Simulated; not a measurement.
# Pd(100) / 1 layer LiF / Pd(100) under bias

Aim: the current through Pd(100) / 1 layer LiF / Pd(100) against voltage, with the density solved under bias.

Program: an electronic-structure code. Level of theory: plane-wave DFT, PBE+D3(BJ), PAW files; relaxation of a short slab with its lowest layers held; PAW set soft_1, in the first sound run; inputs show where later runs differ. Results are calculated unless marked as measured.

## (1) The starting structure

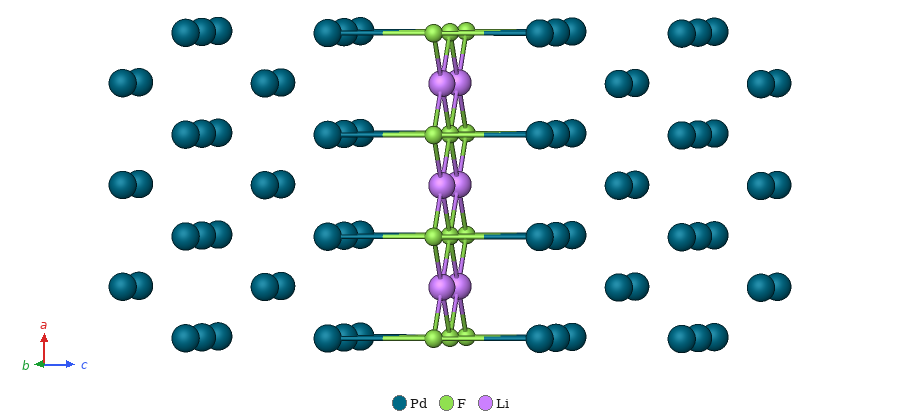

Start, viewed from the side, with the c axis across the page; palladium blue, fluorine green, lithium purple. 3×2×1 cells are drawn. Some periodic images of atoms are drawn too.

The cell holds 10 atoms: 8 Pd, 1 F and 1 Li. Cell: a = 2.751 Å, b = 2.751 Å, c = 32.469 Å, α = 90.0°, β = 90.0°, γ = 90.0°. It derives from LiF and Pd. Vacuum lies along c.

## (2) Relaxation of a short slab

The distances at the junction aren't known in advance. A short slab of four layers a side finds them cheaply; its lowest layers are held. D3(BJ) dispersion is added in case the barrier binds weakly; it also acts between the metal's atoms, where it tends to overbind.

The input, input.yaml:

```yaml
crystal:
  lattice:
    - [2.7505039575, 0.0, 0.0]
    - [0.0, 2.7505039575, 0.0]
    - [0.0, 0.0, 32.4694]
  atoms:
    - { symbol: Pd, position: [0.5, 0.5, 0.1847893709] }
    - { symbol: Pd, position: [0.0, 0.0, 0.2446888455] }
    - { symbol: Pd, position: [0.5, 0.5, 0.3045883201] }
    - { symbol: Pd, position: [0.0, 0.0, 0.3644877947] }
    - { symbol: F, position: [0.0, 0.0, 0.4538026573] }
    - { symbol: Li, position: [0.5, 0.5, 0.4538026573] }
    - { symbol: Pd, position: [0.0, 0.0, 0.5431175199] }
    - { symbol: Pd, position: [0.5, 0.5, 0.6030169945] }
    - { symbol: Pd, position: [0.0, 0.0, 0.662916469] }
    - { symbol: Pd, position: [0.5, 0.5, 0.7228159436] }
kpoints:
  mp_grid: { grid: [9, 9, 1] }
hamiltonian:
  xc: pbe
  dispersion: d3bj
  pseudopotentials: { kind: paw, paw: { folder: soft_1 } }
scf:
  occupations: { method: fermi_dirac, width: 0.1 }
relax:
  f_tol: 0.03
  max_steps: 80
  constraints: [{ sites: [0, 1] }]
output:
  write_potential: true
  write_density: true
  volumetric_format: npy
```

Launch:

```sh
> dft run input.yaml --threads 4 --pin off --max-ram 15360MiB --backend cpu --events-out ev --progress --plain --runs-dir out
```

Numbers of over 12 decimals in the logs are rounded to 6 here.

Output:

```text
Warning: crystal.symmetry: narrowed to the stabiliser of the relax constraints — unitary ops 16 → 8; lowered at sites 0, 1, 8, 9 (the operations that carried what is held of a site onto what its image site leaves free; the constrained walk keeps no symmetry that its constraints do not admit)
Engine: dft, aarch64-unknown-linux-gnu
Pseudopotentials: kind: paw
Pseudopotential: Pd, paw, valence charge 18, recommended cutoff 420 eV (normal), soft_1/Pd.paw
Pseudopotential: F, paw, valence charge 7, recommended cutoff 420 eV (normal), soft_1/F.paw
Pseudopotential: Li, paw, valence charge 3, recommended cutoff 420 eV (normal), soft_1/Li.paw
Functional definition: PBE
  parameter kappa = 0.804
  parameter beta = 0.066725
  exchange = pbe_x(kappa = kappa, mu = beta*pi^2/3)
  correlation = pbe_c(beta = beta)
Crystal: 10 atoms, lattice volume = 245.640 Å³
Basis set: ecut = 420 eV, 4881 PW (Γ), exchange–correlation on 40×40×450 points (8 copies of the dense FFT grid, shifted against one another)
Bands: 93, of which v1, the nominal top of the filled ones, is band 77 counted from 1 (76 counted from 0)
Symmetry: 8 space group operations
k-points: 15 of 81
Non-local potential: Pd, projectors of the file, l = 0: 2, l = 1: 2, l = 2: 2, l = 3: 1
Non-local potential: F, projectors of the file, l = 0: 2, l = 1: 2, l = 2: 1
Non-local potential: Li, projectors of the file, l = 0: 3, l = 1: 2, l = 2: 1
PAW form: soft (Blöchl's): semilocal exchange-correlation on the pseudo side does not see the compensation charge
PAW one-centre angular grid: Pd, 590 points (default); XC on 64 Gauss nodes
PAW one-centre angular grid: F, 110 points (default); XC on 64 Gauss nodes
PAW one-centre angular grid: Li, 110 points (default); XC on 96 Gauss nodes
Initial density: superposition of atomic densities (neutral atoms: chi_scale 0, normalization atom)
Initial wavefunctions: pseudopotential atomic-orbital guess
Functional: x = pbe(κ = 0.804, μ = 0.219515), c = pbe(β = 0.066725)
SCF iter   1: F=—  HF=-56812.891303 eV  |F-HF|=—  |Δ(HF+E_count)|=         —  Δρ=1.31e-1  dr2=8.97e1  ethr=3.10e-3  ⟨swp⟩=6.8  Hψ=5403  notcnv=0  defer=17
preconditioner: auto → LDOS  [metal: Δε(μ)=0.026 eV  Ē_g=6.877 eV  σ=0.100 eV  W_gap=0.06  n_scr=70 (ndim 8)  ℏωp=22.0 eV  f_vac=0.376  D(μ)=14.42/eV (n_scr^D=152)  β→1.0]
SCF iter   2: F=—  HF=-56813.096113 eV  |F-HF|=—  |Δ(HF+E_count)|=   2.05e-1  Δρ=1.48e-1  dr2=4.55e1  ethr=3.10e-3  ⟨swp⟩=3.9  Hψ=3843  notcnv=0  defer=55
SCF iter   3: F=—  HF=-56801.391445 eV  |F-HF|=—  |Δ(HF+E_count)|=    1.17e1  Δρ=2.37e-2  dr2=1.74e0  ethr=3.10e-3  ⟨swp⟩=2.9  Hψ=3397  notcnv=0  defer=90
SCF iter   4: F=—  HF=-56801.197342 eV  |F-HF|=—  |Δ(HF+E_count)|=   1.94e-1  Δρ=1.00e-2  dr2=9.38e-1  ethr=1.13e-3  ⟨swp⟩=2.5  Hψ=2452  notcnv=0  defer=74
SCF iter   5: F=—  HF=-56801.155136 eV  |F-HF|=—  |Δ(HF+E_count)|=   4.22e-2  Δρ=4.96e-3  dr2=3.42e-1  ethr=6.09e-4  ⟨swp⟩=2.0  Hψ=2082  notcnv=0  defer=74
SCF iter   6: F=—  HF=-56801.146734 eV  |F-HF|=—  |Δ(HF+E_count)|=   8.40e-3  Δρ=2.55e-3  dr2=6.01e-2  ethr=2.22e-4  ⟨swp⟩=1.5  Hψ=1355  notcnv=0  defer=74
SCF iter   7: F=—  HF=-56801.143319 eV  |F-HF|=—  |Δ(HF+E_count)|=   3.41e-3  Δρ=6.78e-4  dr2=4.88e-3  ethr=3.90e-5  ⟨swp⟩=2.0  Hψ=1857  notcnv=0  defer=74
SCF iter   8: F=—  HF=-56801.142978 eV  |F-HF|=—  |Δ(HF+E_count)|=   3.42e-4  Δρ=2.91e-4  dr2=1.17e-3  ethr=3.17e-6  ⟨swp⟩=2.0  Hψ=1901  notcnv=0  defer=73
SCF iter   9: F=—  HF=-56801.143028 eV  |F-HF|=—  |Δ(HF+E_count)|=   5.04e-5  Δρ=1.48e-4  dr2=2.26e-4  ethr=7.62e-7  ⟨swp⟩=1.7  Hψ=1387  notcnv=0  defer=73
SCF iter  10: F=-56801.143014 eV  HF=-56801.143025 eV  |F-HF|=1.10e-5  |Δ(HF+E_count)|=   2.65e-6  Δρ=3.89e-5  dr2=1.43e-5  ethr=1.46e-8  ⟨swp⟩=11.3  Hψ=12018  notcnv=0
SCF 1 converged in 10 iterations: F = -56801.143014 eV  dr2 = 1.43e-5
  greatest PAW one-centre occupation: 1.000 electrons in one spin orbital (limit 2), on the Li atom at site 5 (counted from 0), in its partial waves of l = 0
relax step   1: F+E_penalty+E_count = -56801.14301439 eV  Δ(F+E_penalty+E_count) = +0.000e0 eV  max|allowed force component| = 1.905e-1 eV/Å  Δτ_max = 0.0000 Å  (10 SCF iters, dr2 threshold 2.25e-5 eV, accepted)
Initial density: handed on by an earlier stage of this run
Initial wavefunctions: those handed on with the density
SCF iter   1: F=—  HF=-56801.343356 eV  |F-HF|=—  |Δ(HF+E_count)|=         —  Δρ=1.74e-2  dr2=5.53e0  ethr=3.10e-3  ⟨swp⟩=5.1  Hψ=4016  notcnv=0  defer=47
preconditioner: auto → LDOS  [metal: Δε(μ)=0.005 eV  Ē_g=8.037 eV  σ=0.100 eV  W_gap=0.01  n_scr=70 (ndim 8)  ℏωp=22.2 eV  f_vac=0.380  D(μ)=16.40/eV (n_scr^D=194)  β→1.0]
SCF iter   2: F=—  HF=-56801.286800 eV  |F-HF|=—  |Δ(HF+E_count)|=   5.66e-2  Δρ=9.67e-3  dr2=7.44e-1  ethr=3.10e-3  ⟨swp⟩=2.0  Hψ=2180  notcnv=0  defer=73
SCF iter   3: F=—  HF=-56801.200959 eV  |F-HF|=—  |Δ(HF+E_count)|=   8.58e-2  Δρ=5.02e-3  dr2=9.09e-2  ethr=4.83e-4  ⟨swp⟩=2.2  Hψ=2296  notcnv=0  defer=74
SCF iter   4: F=—  HF=-56801.181557 eV  |F-HF|=—  |Δ(HF+E_count)|=   1.94e-2  Δρ=8.23e-4  dr2=3.17e-3  ethr=5.91e-5  ⟨swp⟩=2.1  Hψ=2370  notcnv=0  defer=74
SCF iter   5: F=—  HF=-56801.181068 eV  |F-HF|=—  |Δ(HF+E_count)|=   4.89e-4  Δρ=3.88e-4  dr2=1.36e-3  ethr=2.06e-6  ⟨swp⟩=2.0  Hψ=1959  notcnv=0  defer=74
SCF iter   6: F=—  HF=-56801.180786 eV  |F-HF|=—  |Δ(HF+E_count)|=   2.82e-4  Δρ=2.72e-4  dr2=5.11e-4  ethr=8.83e-7  ⟨swp⟩=1.1  Hψ=1322  notcnv=0  defer=74
SCF iter   7: F=—  HF=-56801.180774 eV  |F-HF|=—  |Δ(HF+E_count)|=   1.21e-5  Δρ=1.44e-4  dr2=1.28e-4  ethr=3.32e-7  ⟨swp⟩=1.1  Hψ=1343  notcnv=0  defer=74
SCF iter   8: F=—  HF=-56801.180769 eV  |F-HF|=—  |Δ(HF+E_count)|=   5.49e-6  Δρ=4.83e-5  dr2=1.55e-5  ethr=8.34e-8  ⟨swp⟩=1.7  Hψ=1435  notcnv=0  defer=74
SCF iter   9: F=—  HF=-56801.180769 eV  |F-HF|=—  |Δ(HF+E_count)|=   5.84e-7  Δρ=1.38e-5  dr2=2.97e-6  ethr=1.01e-8  ⟨swp⟩=2.0  Hψ=1781  notcnv=0  defer=74
SCF iter  10: F=-56801.180769 eV  HF=-56801.180769 eV  |F-HF|=5.83e-8  |Δ(HF+E_count)|=   7.69e-8  Δρ=5.87e-6  dr2=1.80e-7  ethr=1.47e-9  ⟨swp⟩=10.7  Hψ=10465  notcnv=0
SCF 2 converged in 10 iterations: F = -56801.180769 eV  dr2 = 1.80e-7
relax step   2: F+E_penalty+E_count = -56801.18076907 eV  Δ(F+E_penalty+E_count) = -3.775e-2 eV  max|allowed force component| = 5.413e-2 eV/Å  Δτ_max = 0.1930 Å  (10 SCF iters, dr2 threshold 2.27e-6 eV, accepted)
SCF iter   1: F=—  HF=-56801.447938 eV  |F-HF|=—  |Δ(HF+E_count)|=         —  Δρ=2.22e-2  dr2=1.26e1  ethr=3.10e-3  ⟨swp⟩=5.1  Hψ=3910  notcnv=0  defer=50
preconditioner: auto → LDOS  [metal: Δε(μ)=0.015 eV  Ē_g=8.047 eV  σ=0.100 eV  W_gap=0.04  n_scr=70 (ndim 8)  ℏωp=22.2 eV  f_vac=0.382  D(μ)=16.07/eV (n_scr^D=194)  β→1.0]
SCF iter   2: F=—  HF=-56801.369156 eV  |F-HF|=—  |Δ(HF+E_count)|=   7.88e-2  Δρ=1.22e-2  dr2=1.07e0  ethr=3.10e-3  ⟨swp⟩=2.1  Hψ=2311  notcnv=0  defer=71
SCF iter   3: F=—  HF=-56801.260821 eV  |F-HF|=—  |Δ(HF+E_count)|=   1.08e-1  Δρ=7.88e-3  dr2=3.20e-1  ethr=6.95e-4  ⟨swp⟩=2.5  Hψ=2360  notcnv=0  defer=72
SCF iter   4: F=—  HF=-56801.207031 eV  |F-HF|=—  |Δ(HF+E_count)|=   5.38e-2  Δρ=7.40e-4  dr2=6.28e-3  ethr=2.08e-4  ⟨swp⟩=2.0  Hψ=2147  notcnv=0  defer=72
SCF iter   5: F=—  HF=-56801.206263 eV  |F-HF|=—  |Δ(HF+E_count)|=   7.68e-4  Δρ=4.37e-4  dr2=2.23e-3  ethr=4.08e-6  ⟨swp⟩=2.7  Hψ=2260  notcnv=0  defer=72
SCF iter   6: F=—  HF=-56801.206247 eV  |F-HF|=—  |Δ(HF+E_count)|=   1.61e-5  Δρ=2.61e-4  dr2=6.98e-4  ethr=1.45e-6  ⟨swp⟩=1.4  Hψ=1364  notcnv=0  defer=72
SCF iter   7: F=—  HF=-56801.206239 eV  |F-HF|=—  |Δ(HF+E_count)|=   8.82e-6  Δρ=1.46e-4  dr2=1.68e-4  ethr=4.53e-7  ⟨swp⟩=1.1  Hψ=1367  notcnv=0  defer=72
SCF iter   8: F=—  HF=-56801.206235 eV  |F-HF|=—  |Δ(HF+E_count)|=   3.36e-6  Δρ=5.48e-5  dr2=2.08e-5  ethr=1.09e-7  ⟨swp⟩=1.3  Hψ=1443  notcnv=0  defer=72
SCF iter   9: F=—  HF=-56801.205966 eV  |F-HF|=—  |Δ(HF+E_count)|=   2.69e-4  Δρ=1.76e-5  dr2=8.79e-6  ethr=1.35e-8  ⟨swp⟩=2.1  Hψ=1932  notcnv=0  defer=72
SCF iter  10: F=—  HF=-56801.205966 eV  |F-HF|=—  |Δ(HF+E_count)|=   2.88e-7  Δρ=7.30e-6  dr2=6.64e-7  ethr=5.71e-9  ⟨swp⟩=2.0  Hψ=1468  notcnv=0  defer=72
SCF iter  11: F=-56801.205966 eV  HF=-56801.205966 eV  |F-HF|=3.22e-8  |Δ(HF+E_count)|=   9.85e-8  Δρ=2.68e-6  dr2=6.05e-8  ethr=6.49e-11  ⟨swp⟩=8.8  Hψ=10277  notcnv=0
SCF 3 converged in 11 iterations: F = -56801.205966 eV  dr2 = 6.05e-8
relax step   3: F+E_penalty+E_count = -56801.20596590 eV  Δ(F+E_penalty+E_count) = -2.520e-2 eV  max|allowed force component| = 4.256e-2 eV/Å  Δτ_max = 0.1939 Å  (11 SCF iters, accepted)
[...]
relax step   4: F+E_penalty+E_count = -56801.22226362 eV  Δ(F+E_penalty+E_count) = -1.630e-2 eV  max|allowed force component| = 7.150e-2 eV/Å  Δτ_max = 0.1908 Å  (12 SCF iters, accepted)
[...]
relax step   5: F+E_penalty+E_count = -56801.22531941 eV  Δ(F+E_penalty+E_count) = -3.056e-3 eV  max|allowed force component| = 4.942e-2 eV/Å  Δτ_max = 0.1962 Å  (10 SCF iters, dr2 threshold 3.16e-6 eV, accepted)
[...]
relax step   6: F+E_penalty+E_count = -56801.22751815 eV  Δ(F+E_penalty+E_count) = -2.199e-3 eV  max|allowed force component| = 2.531e-2 eV/Å  Δτ_max = 0.0560 Å  (8 SCF iters, dr2 threshold 1.17e-6 eV, accepted)
iter 1 solved again at ethr=5.43e-10 eV; its pass at ethr=3.10e-3 eV (dr2=8.37e-7 eV) is discarded
SCF iter   1: F=—  HF=-56801.227436 eV  |F-HF|=—  |Δ(HF+E_count)|=         —  Δρ=1.16e-5  dr2=8.38e-7  ethr=5.43e-10  ⟨swp⟩=1.1  Hψ=3331  notcnv=0  defer=69
preconditioner: auto → LDOS  [metal: Δε(μ)=0.022 eV  Ē_g=8.093 eV  σ=0.100 eV  W_gap=0.06  n_scr=70 (ndim 8)  ℏωp=22.2 eV  f_vac=0.391  D(μ)=16.61/eV (n_scr^D=196)  β→1.0]
SCF iter   2: F=—  HF=-56801.227519 eV  |F-HF|=—  |Δ(HF+E_count)|=   8.24e-5  Δρ=6.74e-6  dr2=4.43e-7  ethr=5.43e-10  ⟨swp⟩=2.0  Hψ=2083  notcnv=0  defer=69
SCF iter   3: F=—  HF=-56801.227519 eV  |F-HF|=—  |Δ(HF+E_count)|=   1.96e-9  Δρ=5.69e-6  dr2=1.20e-7  ethr=2.88e-10  ⟨swp⟩=2.3  Hψ=2053  notcnv=0  defer=69
SCF iter   4: F=-56801.227519 eV  HF=-56801.227519 eV  |F-HF|=1.27e-8  |Δ(HF+E_count)|=   9.18e-9  Δρ=2.16e-6  dr2=2.63e-8  ethr=6.49e-11  ⟨swp⟩=9.7  Hψ=9332  notcnv=0
SCF 7 converged in 4 iterations: F = -56801.227519 eV  dr2 = 2.63e-8
relax step   7: F+E_penalty+E_count = -56801.22751879 eV  Δ(F+E_penalty+E_count) = -6.390e-7 eV  max|allowed force component| = 2.526e-2 eV/Å  Δτ_max = 0.0000 Å  (4 SCF iters, accepted)
NSCF: frozen V_eff on 15 k-points
the band table was solved once a step of the walk had ended and its energy, with any forces and stress, was formed, with the checks that follow a solve (7061 applications of the Hamiltonian). They found nothing against the state; the energy, forces and stress were not computed again (output.eigenvalues in the input reference)
WARN: The output density's exchange-correlation potential varies sharply where the density is thin. Do not read a vacuum level from v_tot or v_xc, or from such a field of the output density. On a cell that repeats whose density bears no net charge and no dipole along the vacuum's axis use v_es (v_loc + v_h of the components); under efield.dipole_correction with no amplitude use v_es + v_field, which holds any externa [...]
SCF converged after 4 iterations
Free energy (F): -56801.227519 eV
Harris-Foulkes:  -56801.227519 eV  (|F-HF|=1.27e-8)
Internal energy: -56800.708107 eV  (E = F + TS)
E sigma→0 (E₀):  -56800.967813 eV
Entropy (-TS):   -0.519412 eV (-51.941 meV/atom)
Fermi energy:    7.489435 eV
--- Per-component energies (eV) ---
  E_band       = -2926.738037
  E_kinetic    = 3804.802074
  E_local      = -256145.487761  (includes V_loc(G=0)·N_el)
  E_nonlocal   = 3036.182333
  E_hartree    = 125696.796541
  E_xc         = -1191.368755
  E_vxc        = -1507.734975  (∫ρ·V_xc dr)
  E_paw        = -30718.700726  (= ΣΔE_a)
  E_vpaw       = -3508.092982  (= ΣTr[D̂ρ^β])
  E_aug_tail   = 0.002911  (compensation charges beyond the density's cutoff)
  E_ewald      = 98721.664982
  E_disp       = -4.599707  (pairwise vdW)
  E_smearing   = -0.519412  (= −TS)
  E_closure    = 0.000000  (closes the sum)
  Σ components = -56801.227519   (vs F -56801.227519, Δ=0.00e0)
--- Forces (eV/Å), atoms counted from 1 ---
  atom   1  Pd     0.00000000     0.00000000    -0.00664780
  atom   2  Pd     0.00000000     0.00000000    -0.01088215
  atom   3  Pd    -0.00000000     0.00000000    -0.00683584
  atom   4  Pd     0.00000000     0.00000000     0.02525861
  atom   5  F     -0.00000000     0.00000000    -0.00118568
  atom   6  Li     0.00000000     0.00000000    -0.00121177
  atom   7  Pd     0.00000000     0.00000000    -0.00957024
  atom   8  Pd     0.00000000     0.00000000    -0.00277975
  atom   9  Pd     0.00000000     0.00000000     0.00664668
  atom  10  Pd    -0.00000000     0.00000000     0.00717815
  max |Σ_I F_I| component: 2.98e-5 eV/Å
--- Band table (eV; the first three rows and the last of 15) ---
  k-point 0: bands = [... 73 lower, 6.8874, 6.9800, 7.3025, 7.3031, 7.4699, 7.4699, 7.5743, 7.5743, ... 12 higher]
  k-point 1: bands = [... 73 lower, 7.0909, 7.0925, 7.1147, 7.1210, 7.3312, 7.3682, 7.3710, 7.6236, ... 12 higher]
  k-point 2: bands = [... 73 lower, 6.8352, 6.8358, 6.9602, 6.9688, 7.4082, 7.4148, 7.5631, 7.5645, ... 12 higher]
  k-point 14: bands = [... 73 lower, 7.8712, 7.8726, 7.9559, 7.9561, 11.1223, 11.1654, 12.3439, 12.3908, ... 12 higher]
--- Relaxed structure (7 steps of the walk, 7 accepted, 0 SCFs on fresh bases) ---
  F+E_penalty+E_count = -56801.22751879 eV   max|allowed force component| = 2.526e-2 eV/Å
  atoms:
    - { symbol: Pd, position: [0.5, 0.5, 0.18478937093] }
    - { symbol: Pd, position: [0.0, 0.0, 0.244689] }
    - { symbol: Pd, position: [0.5, 0.5, 0.304562] }
    - { symbol: Pd, position: [0, 0.0, 0.364567] }
    - { symbol: F, position: [0, 0.0, 0.443644] }
    - { symbol: Li, position: [0.5, 0.5, 0.443656] }
    - { symbol: Pd, position: [0, 0.0, 0.522635] }
    - { symbol: Pd, position: [0.5, 0.5, 0.582719] }
    - { symbol: Pd, position: [0, 0.0, 0.642612] }
    - { symbol: Pd, position: [0.5, 0.5, 0.702508] }
```

It took 77 s on 4 threads of Arm Neoverse V1, shared host; peak memory 0.89 GiB; 5 min of CPU time.

The steps of the relaxation:

```tsv
step	energy less that of the first step (eV)	largest force component (eV/Å)
1	0.0000	0.1905
2	-0.0378	0.0541
3	-0.0630	0.0426
4	-0.0793	0.0715
5	-0.0823	0.0494
6	-0.0845	0.0253
7	-0.0845	0.0253
```

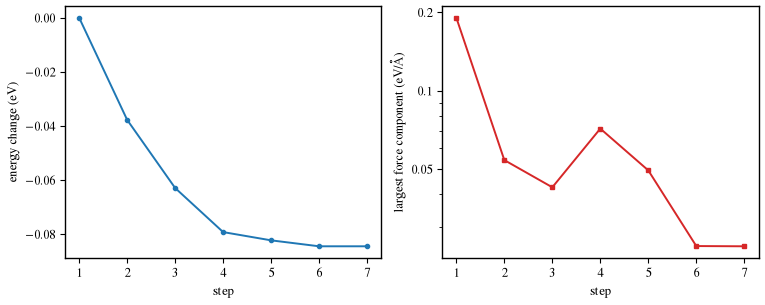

Energy and largest force along the relaxation.

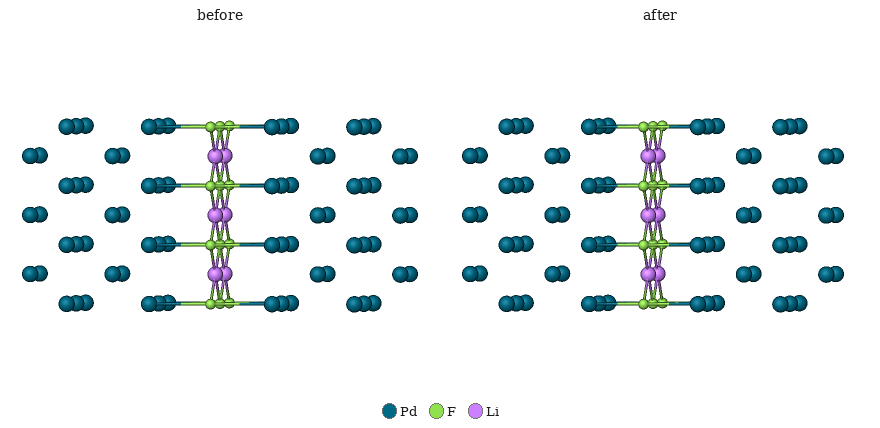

The structure before and after the relaxation, drawn at the same scale.

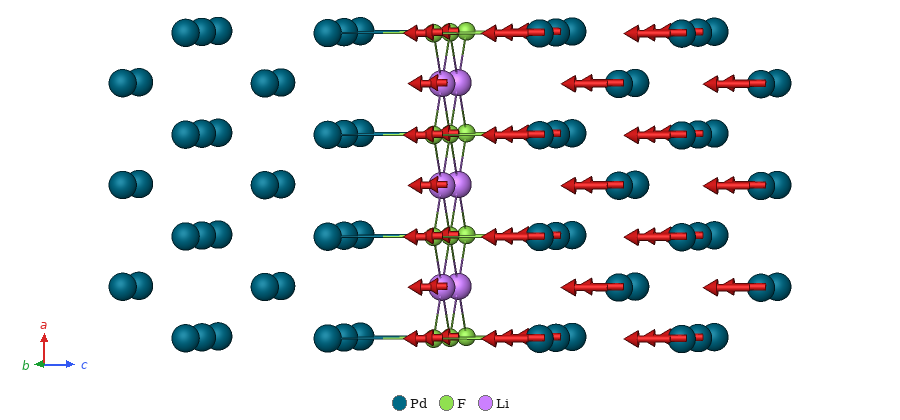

Displacements in the relaxation, exaggerated; the longest in the cell stands for 0.67 Å. 3×2×1 cells are drawn. Some periodic images of atoms are drawn too.

The atoms that moved most (Å):

```tsv
atom	dx	dy	dz	length
Pd7	0.000	0.000	-0.665	0.665
Pd10	0.000	0.000	-0.659	0.659
Pd9	0.000	0.000	-0.659	0.659
Pd8	0.000	0.000	-0.659	0.659
F5	0.000	0.000	-0.330	0.330
Li6	0.000	0.000	-0.329	0.329
```

Numbers from this step:

| Item | Value |
| --- | --- |
| free energy | -56801.2275 eV |
| energy at zero smearing | -56800.9678 eV |
| Fermi energy | 7.489 eV |

The largest force component on a free atom ends at 0.025 eV/Å, under the tolerance of 0.03, after 7 steps.

(Part 1 of 2 ends here.)

[Logs are printed without paths, hosts, clocks, repeated set-up lines and the standing remarks that a program may print on its own settings, such as how far it seeks lower states.]

[Hosts, paths, dates, database ids (printed as entryN), source tags and the programs' standing remarks are cut or masked in the printed files.]
